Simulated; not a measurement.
# SiSb: what a guessed cell relaxes into

Where does this trial cell of SiSb go when cell and atoms are let free?

Computed with an electronic-structure code (DFT PBE, scalar-relativistic, plane waves, PAW, unless a step's input says otherwise).

### Step 1. The structure to begin with

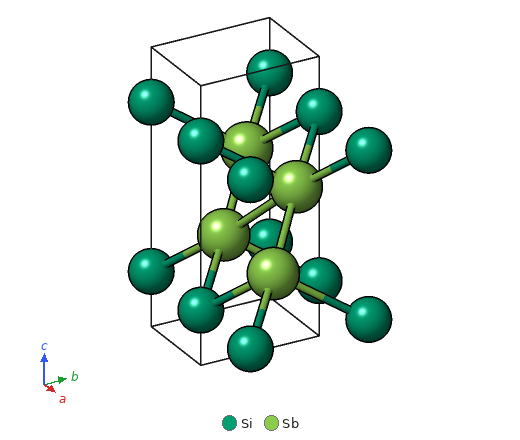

Start, viewed slightly off an axis; silicon teal, antimony green. 2×1×1 cells are drawn. Atoms on the faces are drawn again on the opposite ones.

As a file:

```xyz
4
Lattice="3.7293 0.0000 0.0000 -1.8646 3.2296 0.0000 0.0000 0.0000 6.2138" Properties=species:S:1:pos:R:3 pbc="T T T"
Si    0.0000    0.0000    4.9869
Si    0.0000    0.0000    1.2269
Sb    0.0000    2.1531    3.8190
Sb    1.8646    1.0765    2.3948
```

Recipe of the guess: 4-, 6-connected net, elements by coordination (P-3m1, No. 164). Its size is a rough estimate.

### Step 2. A first look at the guess

input.yaml reads:

```yaml
crystal:
  lattice:
    - [3.72926269, 0.0, 0.0]
    - [-1.86463135, 3.22963623, 0.0]
    - [0.0, 0.0, 6.21378122]
  atoms:
    - { symbol: Si, position: [0.0, 0.0, 0.8025568] }
    - { symbol: Si, position: [0.0, 0.0, 0.1974432] }
    - { symbol: Sb, position: [0.33333333, 0.66666667, 0.61460589] }
    - { symbol: Sb, position: [0.66666667, 0.33333333, 0.38539411] }
basis:
  ecutwfc: 420
kpoints:
  mp_grid: { grid: [6, 6, 4] }
hamiltonian:
  xc: pbe
scf:
  occupations: { method: gaussian, width: 0.1 }
  lower_state_search: "off"
output:
  forces: true
  stress: true
  eigenvalues: true
```

Command:

```
> dft run input.yaml --threads 1 --pin off --max-ram 2560MiB --backend cpu --events-out ev --progress --plain --runs-dir out
```

The program printed (excerpt; [...] marks lines left out):

```text
Warning: RAYON_NUM_THREADS=1 ignored (pool sized by the plan → 1); use --threads N
[...]
Pseudopotentials: kind: paw
Pseudopotential: Si, paw, valence charge 4, recommended cutoff 420 eV (normal), Si.paw
Pseudopotential: Sb, paw, valence charge 15, recommended cutoff 420 eV (normal), Sb.paw
Functional definition: PBE
[...]
Crystal: 4 atoms, lattice volume = 74.840 Å³
Basis set: ecut = 420 eV, 1473 PW (Γ), exchange–correlation on 50×50×90 points (8 copies of the dense FFT grid, shifted against one another)
Bands: 23, of which v1, the nominal top of the filled ones, is band 19 counted from 1 (18 counted from 0)
Symmetry: 12 space group operations
Space group: P-3m1 (ITA 164), of the structure as read, at distance tolerance 4.2e-5 Å
[...]
SCF converged after 7 iterations
Free energy (F): -14234.756404 eV
[...]
E sigma→0 (E₀):  -14234.754366 eV
Entropy (-TS):   -0.004077 eV (-1.019 meV/atom)
Fermi energy:    13.484739 eV
[...]
--- Forces (eV/Å), atoms counted from 1 ---
  atom   1  Si    -0.00000000     0.00000000     3.90739395
  atom   2  Si     0.00000000    -0.00000000    -3.90739395
  atom   3  Sb    -0.00000000     0.00000000     5.61622105
  atom   4  Sb     0.00000000    -0.00000000    -5.61622105
[...]
--- Stress (GPa, compression-positive) ---
       55.442769      -0.000000      -0.000000
       -0.000000      55.442769       0.000000
       -0.000000       0.000000      38.785759
  P = ⅓ Tr σ = 49.8904 GPa (498.904 kbar)
--- Band table (eV; the first three rows and the last of 24) ---
[... band rows left out ...]
[...]
```

It took 4.2 s on 1 thread of Arm Neoverse V1, shared host; peak memory 0.33 GiB.

From the probe: pressure 49.9 GPa, largest force 5.62 eV/Å, gap on this mesh none (metal). A cheap, loose relaxation comes first.

### Step 3. A loose first relaxation

input.yaml, as its differences from that of step 2:

```diff
@@ -23 +23,6 @@
   eigenvalues: true
+relax:
+  adjacent_minimum: "off"
+  f_tol: 0.04
+  max_steps: 70
+  cell: { stress_tol: 0.4 }
```

Command:

```
> dft run input.yaml --threads 1 --pin off --max-ram 2560MiB --backend cpu --events-out ev --progress --plain --runs-dir out
```

The program printed:

```text
Warning: RAYON_NUM_THREADS=1 ignored (pool sized by the plan → 1); use --threads N
Engine: dft, aarch64-unknown-linux-gnu
Pseudopotentials: kind: paw
Pseudopotential: Si, paw, valence charge 4, recommended cutoff 420 eV (normal), Si.paw
Pseudopotential: Sb, paw, valence charge 15, recommended cutoff 420 eV (normal), Sb.paw
Functional definition: PBE
  parameter kappa = 0.804
  parameter beta = 0.06672455060314922
  exchange = pbe_x(kappa = kappa, mu = beta*pi^2/3)
  correlation = pbe_c(beta = beta)
Crystal: 4 atoms, lattice volume = 74.840 Å³
Basis set: ecut = 420 eV, 1473 PW (Γ), exchange–correlation on 50×50×90 points (8 copies of the dense FFT grid, shifted against one another)
Bands: 23, of which v1, the nominal top of the filled ones, is band 19 counted from 1 (18 counted from 0)
Symmetry: 12 space group operations
Space group: P-3m1 (ITA 164), of the structure as read, at distance tolerance 4.2e-5 Å
k-points: 24 of 144
Non-local potential: Si, projectors of the file, l = 0: 2, l = 1: 2, l = 2: 2
Non-local potential: Sb, projectors of the file, l = 0: 2, l = 1: 2, l = 2: 2, l = 3: 2
PAW form: soft (Blöchl's): semilocal exchange-correlation on the pseudo side does not see the compensation charge
PAW one-centre angular grid: Si, 110 points (default); XC on 64 Gauss nodes
PAW one-centre angular grid: Sb, 590 points (default); XC on 64 Gauss nodes
Initial density: superposition of atomic densities (neutral atoms: chi_scale 0, normalization atom), corrected by the library's trained network
Initial wavefunctions: pseudopotential atomic-orbital guess
Functional: x = pbe(κ = 0.804, μ = 0.2195149727645171), c = pbe(β = 0.06672455060314922)
SCF iter   1: F=—  HF=-14234.758147 eV  |F-HF|=—  |Δ(HF+E_count)|=         —  Δρ=3.71e-3  dr2=1.70e-2  ethr=1.77e-3  ⟨swp⟩=7.1  Hψ=2805  notcnv=0
preconditioner: auto → Kerker (q_TF=auto, 2.437 Å⁻¹)  [metal: Δε(μ)=0.090 eV  Ē_g=8.862 eV  σ=0.100 eV  W_gap=0.45  n_scr=22 (ndim 8)  ℏωp=18.2 eV  f_vac=0.000  D(μ)=0.85/eV (n_scr^D=2)]
SCF iter   2: F=—  HF=-14234.757416 eV  |F-HF|=—  |Δ(HF+E_count)|=   7.32e-4  Δρ=2.33e-3  dr2=6.69e-3  ethr=4.48e-5  ⟨swp⟩=1.4  Hψ=768  notcnv=0
SCF iter   3: F=—  HF=-14234.756367 eV  |F-HF|=—  |Δ(HF+E_count)|=   1.05e-3  Δρ=3.64e-4  dr2=1.24e-4  ethr=1.76e-5  ⟨swp⟩=2.0  Hψ=675  notcnv=0
SCF iter   4: F=—  HF=-14234.756396 eV  |F-HF|=—  |Δ(HF+E_count)|=   2.88e-5  Δρ=1.36e-4  dr2=1.58e-5  ethr=3.27e-7  ⟨swp⟩=3.0  Hψ=1058  notcnv=0
SCF iter   5: F=—  HF=-14234.756404 eV  |F-HF|=—  |Δ(HF+E_count)|=   8.08e-6  Δρ=2.97e-5  dr2=1.41e-6  ethr=4.15e-8  ⟨swp⟩=2.0  Hψ=743  notcnv=0
SCF iter   6: F=—  HF=-14234.756404 eV  |F-HF|=—  |Δ(HF+E_count)|=   2.91e-7  Δρ=1.23e-5  dr2=2.44e-7  ethr=3.70e-9  ⟨swp⟩=2.5  Hψ=843  notcnv=0
SCF iter   7: F=-14234.756404 eV  HF=-14234.756404 eV  |F-HF|=1.01e-8  |Δ(HF+E_count)|=   3.97e-8  Δρ=4.44e-6  dr2=3.25e-8  ethr=2.63e-10  ⟨swp⟩=6.0  Hψ=2322  notcnv=0
SCF 1 converged in 7 iterations: F = -14234.756404 eV  dr2 = 3.25e-8
relax step   1: F+E_penalty+E_count = -14234.75640447 eV  Δ(F+E_penalty+E_count) = +0.000e0 eV  max|allowed force component| = 5.616e0 eV/Å  Δτ_max = 0.0000 Å  P = +49.890 GPa  Ω = 74.840 Å³  (7 SCF iters, dr2 threshold 1.00e-7 eV, accepted)
Crystal: 4 atoms, lattice volume = 85.496 Å³
Basis set: ecut = 420 eV, 1689 PW (Γ), exchange–correlation on 50×50×90 points (8 copies of the dense FFT grid, shifted against one another)
Initial density: handed on by an earlier stage of this run
Initial wavefunctions: those handed on with the density
iter 1 solved again at ethr=4.07e-4 eV; its pass at ethr=3.10e-3 eV (dr2=1.55e-1 eV) is discarded
SCF iter   1: F=—  HF=-14238.682114 eV  |F-HF|=—  |Δ(HF+E_count)|=         —  Δρ=1.44e-2  dr2=1.53e-1  ethr=4.07e-4  ⟨swp⟩=1.0  Hψ=3905  notcnv=0
preconditioner: auto → Resta (q_TF=auto, 2.383 Å⁻¹)  ε∞=5.3  [insulator: Δε(μ)=0.369 eV  Ē_g=8.243 eV  σ=0.100 eV  W_gap=0.69  n_scr=22 (ndim 8)  ℏωp=17.0 eV  f_vac=0.000  D(μ)=0.48/eV (n_scr^D=2)  ε∞_Penn≈5.3]
SCF iter   2: F=—  HF=-14238.662626 eV  |F-HF|=—  |Δ(HF+E_count)|=   1.95e-2  Δρ=7.55e-3  dr2=3.63e-2  ethr=4.04e-4  ⟨swp⟩=1.9  Hψ=646  notcnv=0
SCF iter   3: F=—  HF=-14238.660952 eV  |F-HF|=—  |Δ(HF+E_count)|=   1.67e-3  Δρ=1.20e-3  dr2=7.72e-4  ethr=9.56e-5  ⟨swp⟩=2.0  Hψ=742  notcnv=0
SCF iter   4: F=—  HF=-14238.661285 eV  |F-HF|=—  |Δ(HF+E_count)|=   3.33e-4  Δρ=2.73e-4  dr2=6.26e-5  ethr=2.03e-6  ⟨swp⟩=2.1  Hψ=797  notcnv=0
SCF iter   5: F=—  HF=-14238.661342 eV  |F-HF|=—  |Δ(HF+E_count)|=   5.73e-5  Δρ=5.95e-5  dr2=4.47e-6  ethr=1.65e-7  ⟨swp⟩=2.1  Hψ=785  notcnv=0
SCF iter   6: F=-14238.661344 eV  HF=-14238.661344 eV  |F-HF|=7.65e-8  |Δ(HF+E_count)|=   1.80e-6  Δρ=2.02e-5  dr2=3.78e-7  ethr=1.05e-9  ⟨swp⟩=7.6  Hψ=2910  notcnv=0
SCF 2 converged in 6 iterations: F = -14238.661344 eV  dr2 = 3.78e-7
relax step   2: F+E_penalty+E_count = -14238.66134397 eV  Δ(F+E_penalty+E_count) = -3.905e0 eV  max|allowed force component| = 1.366e0 eV/Å  Δτ_max = 0.1829 Å  P = +18.768 GPa  Ω = 85.496 Å³  energy of the carried Pulay correction = -3.391e-3 eV  (6 SCF iters, dr2 threshold 4.00e-7 eV, accepted)
Crystal: 4 atoms, lattice volume = 97.900 Å³
Basis set: ecut = 420 eV, 1919 PW (Γ), exchange–correlation on 50×50×90 points (8 copies of the dense FFT grid, shifted against one another)
iter 1 solved again at ethr=1.93e-4 eV; its pass at ethr=3.10e-3 eV (dr2=7.32e-2 eV) is discarded
SCF iter   1: F=—  HF=-14239.700831 eV  |F-HF|=—  |Δ(HF+E_count)|=         —  Δρ=7.71e-3  dr2=7.45e-2  ethr=1.93e-4  ⟨swp⟩=1.0  Hψ=3932  notcnv=0
preconditioner: auto → Resta (q_TF=auto, 2.330 Å⁻¹)  ε∞=5.3  [insulator: Δε(μ)=0.102 eV  Ē_g=7.701 eV  σ=0.100 eV  W_gap=0.52  n_scr=22 (ndim 8)  ℏωp=15.9 eV  f_vac=0.006  D(μ)=0.47/eV (n_scr^D=0)  ε∞_Penn≈5.3]
SCF iter   2: F=—  HF=-14239.687702 eV  |F-HF|=—  |Δ(HF+E_count)|=   1.31e-2  Δρ=4.25e-3  dr2=1.58e-2  ethr=1.93e-4  ⟨swp⟩=2.0  Hψ=641  notcnv=0
preconditioner: auto → Kerker (q_TF=auto, 2.330 Å⁻¹)  [metal: Δε(μ)=0.061 eV  Ē_g=7.694 eV  σ=0.100 eV  W_gap=0.32  n_scr=22 (ndim 8)  ℏωp=15.9 eV  f_vac=0.005  D(μ)=0.52/eV (n_scr^D=2)]
SCF iter   3: F=—  HF=-14239.687277 eV  |F-HF|=—  |Δ(HF+E_count)|=   4.26e-4  Δρ=1.16e-3  dr2=2.79e-3  ethr=4.17e-5  ⟨swp⟩=2.0  Hψ=693  notcnv=0
SCF iter   4: F=—  HF=-14239.687521 eV  |F-HF|=—  |Δ(HF+E_count)|=   2.45e-4  Δρ=3.34e-4  dr2=3.51e-4  ethr=7.34e-6  ⟨swp⟩=2.1  Hψ=675  notcnv=0
SCF iter   5: F=—  HF=-14239.687626 eV  |F-HF|=—  |Δ(HF+E_count)|=   1.05e-4  Δρ=1.53e-4  dr2=4.83e-5  ethr=9.24e-7  ⟨swp⟩=2.4  Hψ=855  notcnv=0
SCF iter   6: F=—  HF=-14239.687649 eV  |F-HF|=—  |Δ(HF+E_count)|=   2.29e-5  Δρ=3.73e-5  dr2=3.45e-6  ethr=1.27e-7  ⟨swp⟩=2.0  Hψ=755  notcnv=0
SCF iter   7: F=-14239.687652 eV  HF=-14239.687652 eV  |F-HF|=1.10e-7  |Δ(HF+E_count)|=   2.67e-6  Δρ=1.27e-5  dr2=3.53e-7  ethr=1.05e-9  ⟨swp⟩=4.7  Hψ=2732  notcnv=0
SCF 3 converged in 7 iterations: F = -14239.687652 eV  dr2 = 3.53e-7
relax step   3: F+E_penalty+E_count = -14239.68765162 eV  Δ(F+E_penalty+E_count) = -1.026e0 eV  max|allowed force component| = 8.734e-1 eV/Å  Δτ_max = 0.0928 Å  P = +4.539 GPa  Ω = 97.900 Å³  energy of the carried Pulay correction = -6.816e-3 eV  (7 SCF iters, dr2 threshold 4.00e-7 eV, accepted)
[... from here on, the SCF cycles and remarks between the steps are left out ...]
relax step   4: F+E_penalty+E_count = -14239.90098626 eV  Δ(F+E_penalty+E_count) = -2.133e-1 eV  max|allowed force component| = 3.001e-1 eV/Å  Δτ_max = 0.0995 Å  P = +0.120 GPa  Ω = 105.554 Å³  energy of the carried Pulay correction = -8.699e-3 eV  (7 SCF iters, dr2 threshold 4.00e-7 eV, accepted)
relax step   5: F+E_penalty+E_count = -14239.91605328 eV  Δ(F+E_penalty+E_count) = -1.507e-2 eV  max|allowed force component| = 1.207e-1 eV/Å  Δτ_max = 0.0429 Å  P = +0.080 GPa  Ω = 106.312 Å³  energy of the carried Pulay correction = -8.877e-3 eV  (5 SCF iters, dr2 threshold 4.00e-7 eV, accepted)
relax step   6: F+E_penalty+E_count = -14239.91310024 eV  Δ(F+E_penalty+E_count) = +2.953e-3 eV  max|allowed force component| = 1.870e-1 eV/Å  Δτ_max = 0.0511 Å  P = +0.099 GPa  Ω = 107.749 Å³  energy of the carried Pulay correction = -9.211e-3 eV  (6 SCF iters, dr2 threshold 4.00e-7 eV, rejected (line search))
relax step   7: F+E_penalty+E_count = -14239.91894561 eV  Δ(F+E_penalty+E_count) = -2.892e-3 eV  max|allowed force component| = 3.110e-3 eV/Å  Δτ_max = 0.0210 Å  P = +0.022 GPa  Ω = 106.999 Å³  energy of the carried Pulay correction = -9.037e-3 eV  (7 SCF iters, accepted)
relax step   8: F+E_penalty+E_count = -14239.97302545 eV  Δ(F+E_penalty+E_count) = -5.408e-2 eV  max|allowed force component| = 6.631e-3 eV/Å  Δτ_max = 0.0000 Å  P = +0.872 GPa  Ω = 106.999 Å³  stress off target by 1.42e0 GPa  SCF on the basis re-selected at this cell (its energy is not comparable with the rows above)  (6 SCF iters)
relax step   9: F+E_penalty+E_count = -14239.98787486 eV  Δ(F+E_penalty+E_count) = -1.485e-2 eV  max|allowed force component| = 1.559e-1 eV/Å  Δτ_max = 0.0314 Å  P = +0.417 GPa  Ω = 109.019 Å³  energy of the carried Pulay correction = -3.646e-4 eV  (5 SCF iters, dr2 threshold 4.00e-7 eV, accepted)
relax step  10: F+E_penalty+E_count = -14240.00468866 eV  Δ(F+E_penalty+E_count) = -1.681e-2 eV  max|allowed force component| = 1.859e-1 eV/Å  Δτ_max = 0.0429 Å  P = +0.250 GPa  Ω = 111.153 Å³  energy of the carried Pulay correction = -8.027e-4 eV  (6 SCF iters, dr2 threshold 4.00e-7 eV, accepted)
relax step  11: F+E_penalty+E_count = -14240.02116023 eV  Δ(F+E_penalty+E_count) = -1.647e-2 eV  max|allowed force component| = 4.643e-2 eV/Å  Δτ_max = 0.0588 Å  P = +0.160 GPa  Ω = 114.067 Å³  energy of the carried Pulay correction = -1.487e-3 eV  (6 SCF iters, dr2 threshold 4.00e-7 eV, accepted)
relax step  12: F+E_penalty+E_count = -14240.02575805 eV  Δ(F+E_penalty+E_count) = -4.598e-3 eV  max|allowed force component| = 2.247e-2 eV/Å  Δτ_max = 0.0569 Å  P = +0.238 GPa  Ω = 116.893 Å³  energy of the carried Pulay correction = -2.256e-3 eV  (6 SCF iters, dr2 threshold 4.00e-7 eV, accepted)
Basis set: ecut = 420 eV, 2295 PW (Γ), exchange–correlation on 60×60×120 points (8 copies of the dense FFT grid, shifted against one another)
iter 1 solved again at ethr=3.47e-7 eV; its pass at ethr=3.10e-3 eV (dr2=1.32e-4 eV) is discarded
SCF iter   1: F=—  HF=-14240.033067 eV  |F-HF|=—  |Δ(HF+E_count)|=         —  Δρ=1.95e-4  dr2=7.65e-6  ethr=3.47e-7  ⟨swp⟩=3.1  Hψ=4213  notcnv=0
preconditioner: auto → Resta (q_TF=auto, 2.262 Å⁻¹)  ε∞=5.0  [insulator: Δε(μ)=0.129 eV  Ē_g=7.316 eV  σ=0.100 eV  W_gap=0.60  n_scr=22 (ndim 8)  ℏωp=14.6 eV  f_vac=0.015  D(μ)=0.17/eV (n_scr^D=0)  ε∞_Penn≈5.0]
SCF iter   2: F=—  HF=-14240.033121 eV  |F-HF|=—  |Δ(HF+E_count)|=   5.39e-5  Δρ=1.03e-4  dr2=2.11e-6  ethr=2.01e-8  ⟨swp⟩=2.0  Hψ=765  notcnv=0
SCF iter   3: F=—  HF=-14240.033137 eV  |F-HF|=—  |Δ(HF+E_count)|=   1.63e-5  Δρ=7.46e-6  dr2=4.17e-8  ethr=5.54e-9  ⟨swp⟩=2.0  Hψ=769  notcnv=0
SCF iter   4: F=—  HF=-14240.033137 eV  |F-HF|=—  |Δ(HF+E_count)|=   9.67e-8  Δρ=2.14e-6  dr2=8.25e-9  ethr=1.10e-10  ⟨swp⟩=2.4  Hψ=859  notcnv=0
SCF iter   5: F=—  HF=-14240.033137 eV  |F-HF|=—  |Δ(HF+E_count)|=   1.68e-8  Δρ=7.65e-7  dr2=2.72e-9  ethr=6.74e-12  ⟨swp⟩=6.2  Hψ=2278  notcnv=0
SCF iter   6: F=-14240.033137 eV  HF=-14240.033137 eV  |F-HF|=1.91e-10  |Δ(HF+E_count)|=   2.75e-9  Δρ=2.86e-7  dr2=1.44e-10  ethr=6.74e-12  ⟨swp⟩=4.7  Hψ=1824  notcnv=0
SCF 13 converged in 6 iterations: F = -14240.033137 eV  dr2 = 1.44e-10
relax step  13: F+E_penalty+E_count = -14240.03313716 eV  Δ(F+E_penalty+E_count) = -7.379e-3 eV  max|allowed force component| = 2.455e-2 eV/Å  Δτ_max = 0.0000 Å  P = +0.318 GPa  Ω = 116.893 Å³  stress off target by 3.98e-1 GPa  SCF on the basis re-selected at this cell (its energy is not comparable with the rows above)  (6 SCF iters)
basis re-selected at this cell: Δ(F+E_penalty+E_count) = -7.379e-3 eV, ΔP = +0.080 GPa vs the last step (what re-selecting the basis moved, of the pressure what is left beyond the Pulay correction that the steps carried, after the strain that the cell walked since its last selection, with what the two solves' SCF thresholds leave and, on support functions, any second-order correction that the steps lacked; it is no measure of the basis error at this ecutwfc). The dense FFT grid was sized anew with the basis: this SCF ran on 30×30×60 points, the steps before it on 30×30×50, so part of this shift can come from that change (see relax.cell in the input reference). This SCF's stress stands 3.98e-1 GPa from its target on what of the cell is left free (relax.cell.stress_tol is 4.00e-1 GPa) and its largest allowed force component is 2.46e-2 eV/Å (relax.f_tol is 4.00e-2 eV/Å): within both
SCF converged after 6 iterations
Free energy (F): -14240.033137 eV
Harris-Foulkes:  -14240.033137 eV  (|F-HF|=1.91e-10)
Internal energy: -14240.032275 eV  (E = F + TS)
E sigma→0 (E₀):  -14240.032706 eV
Entropy (-TS):   -0.000862 eV (-0.215 meV/atom)
Fermi energy:    7.070514 eV
--- Per-component energies (eV) ---
  E_band       = -413.391646
  E_kinetic    = 492.637068
  E_local      = -3879.573682  (includes V_loc(G=0)·N_el)
  E_nonlocal   = 776.718038
  E_hartree    = 1738.238285
  E_xc         = -385.784943
  E_vxc        = -283.964847  (∫ρ·V_xc dr)
  E_paw        = -10177.069818  (= ΣΔE_a)
  E_vpaw       = -995.684874  (= ΣTr[D̂ρ^β])
  E_aug_tail   = 0.000009  (compensation charges beyond the density's cutoff)
  E_ewald      = -2805.197233
  E_smearing   = -0.000862  (= −TS)
  E_closure    = -0.000000  (closes the sum)
  Σ components = -14240.033137   (vs F -14240.033137, Δ=0.00e0)
--- Forces (eV/Å), atoms counted from 1 ---
  atom   1  Si     0.00000000     0.00000000    -0.02455349
  atom   2  Si    -0.00000000    -0.00000000     0.02455349
  atom   3  Sb     0.00000000     0.00000000     0.00342639
  atom   4  Sb    -0.00000000    -0.00000000    -0.00342639
  max |Σ_I F_I| component: 4.63e-18 eV/Å
--- Stress (GPa, compression-positive) ---
        0.277522      -0.000000       0.000000
       -0.000000       0.277522      -0.000000
        0.000000      -0.000000       0.398069
  P = ⅓ Tr σ = 0.3177 GPa (3.177 kbar)
--- Band table (eV; the first three rows and the last of 24) ---
  k-point 0: bands = ["-22.1281", "-22.1281", "-22.1279", "-22.1279", "-22.0598", "-22.0598", "-22.0585", "-22.0585", "-22.0423", "-22.0413", "-5.2651", "-4.4349", "-0.4904", "3.8626", "5.1006", "5.5399", "5.5399", "6.1024", "6.1024", "7.7185", "8.3542", "8.9445", "8.9445"]
  k-point 1: bands = ["-22.1281", "-22.1281", "-22.1279", "-22.1279", "-22.0598", "-22.0598", "-22.0585", "-22.0585", "-22.0423", "-22.0414", "-5.2129", "-4.5289", "-0.2658", "2.9971", "5.5315", "5.5315", "6.1114", "6.1236", "6.1236", "7.7312", "8.2055", "8.8373", "8.8373"]
  k-point 2: bands = ["-22.1281", "-22.1281", "-22.1279", "-22.1279", "-22.0598", "-22.0598", "-22.0586", "-22.0586", "-22.0422", "-22.0415", "-5.1447", "-4.6369", "0.0111", "2.3904", "5.5236", "5.5236", "6.1447", "6.1447", "7.0331", "7.7940", "7.8069", "8.7483", "8.7483"]
  k-point 23: bands = ["-22.1244", "-22.1240", "-22.1207", "-22.1207", "-22.0633", "-22.0621", "-22.0621", "-22.0611", "-22.0348", "-22.0348", "-2.3948", "-2.3948", "-2.2250", "-0.3646", "2.3408", "2.3408", "3.3493", "5.2048", "5.2048", "7.8054", "8.2036", "8.2036", "12.1477"]
--- Relaxed structure (11 steps of the walk, 10 accepted, 2 SCFs on fresh bases) ---
  F+E_penalty+E_count = -14240.03313716 eV   max|allowed force component| = 2.455e-2 eV/Å   (the final SCF, on the basis selected at the relaxed cell)
  cell:  # Å, volume = 116.8930 Å³
    - [4.045591431003439, 3.131615447324006e-9, -2.843206039137717e-17]
    - [-2.022795718213778, 3.50358495101581, 5.686412063027342e-17]
    - [-4.737413739513848e-17, 8.205441249307139e-17, 8.246956936402864]
  atoms:
    - { symbol: Si, position: [-6.2061924270191066e-27, 3.471677766373969e-18, 0.8588579741704879] }
    - { symbol: Si, position: [6.2061926626241496e-27, -3.471677766373968e-18, 0.14114202582951227] }
    - { symbol: Sb, position: [0.33333333333333337, 0.6666666666666666, 0.7137169631093228] }
    - { symbol: Sb, position: [0.6666666666666667, 0.33333333333333337, 0.28628303689067736] }
```

Wall time 51 s (1 thread of Arm Neoverse V1, shared host); peak memory 0.39 GiB.

Step by step:

```
step  energy from step 1 (eV/cell)  largest force component (eV/Å)  pressure (GPa)  volume (Å³)
   1                        0.0000                          5.6162           49.89        74.84
   2                       -3.9049                          1.3656           18.77        85.50
   3                       -4.9312                          0.8734            4.54        97.90
   4                       -5.1446                          0.3001            0.12       105.55
   5                       -5.1596                          0.1207            0.08       106.31
   6                       -5.1567                          0.1870            0.10       107.75
   7                       -5.1625                          0.0031            0.02       107.00
   8                       -5.2166                          0.0066            0.87       107.00
   9                       -5.2315                          0.1559            0.42       109.02
  10                       -5.2483                          0.1859            0.25       111.15
  11                       -5.2648                          0.0464            0.16       114.07
  12                       -5.2694                          0.0225            0.24       116.89
  13                       -5.2767                          0.0246            0.32       116.89
```

Step 1 is the start. Steps 8, 13 each repeat the geometry before them on a plane-wave basis chosen anew, so the energy can jump there without any move. Step 6 was tried and not accepted.

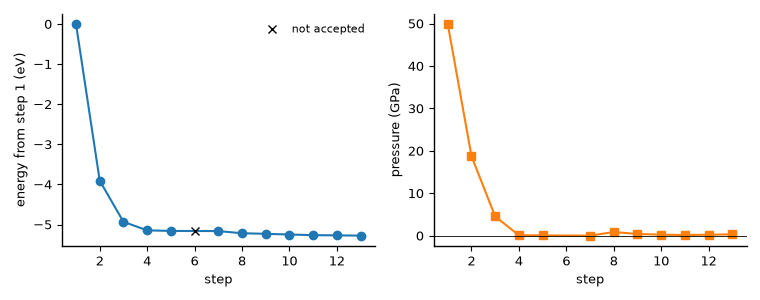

Energy and pressure along the relaxation.

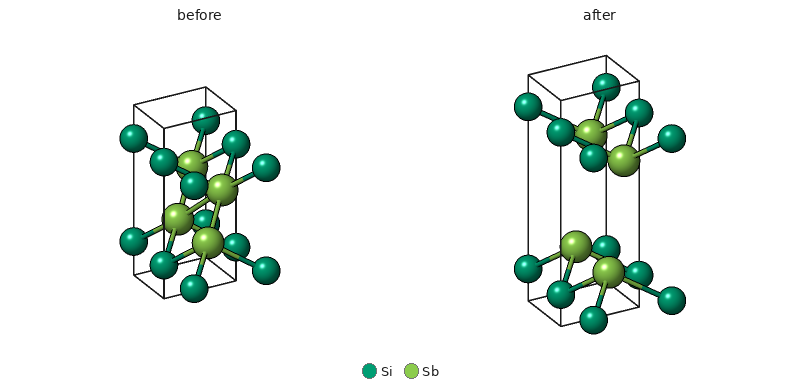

Before and after, at one scale.

|  | before | after | change |
| --- | --- | --- | --- |
| a (Å) | 3.729 | 4.046 | +8.5 % |
| b (Å) | 3.729 | 4.046 | +8.5 % |
| c (Å) | 6.214 | 8.247 | +32.7 % |
| volume (Å³/atom) | 18.71 | 29.22 | +56.2 % |
| shortest distance (Å) | 2.449 | 2.328 | -5.0 % |
| space group (0.01 Å) | P-3m1 | P-3m1 | same |

The run keeps the 12 symmetry operations of the start, so it could not have lowered the symmetry.

(Part 1 of 3 ends here.)
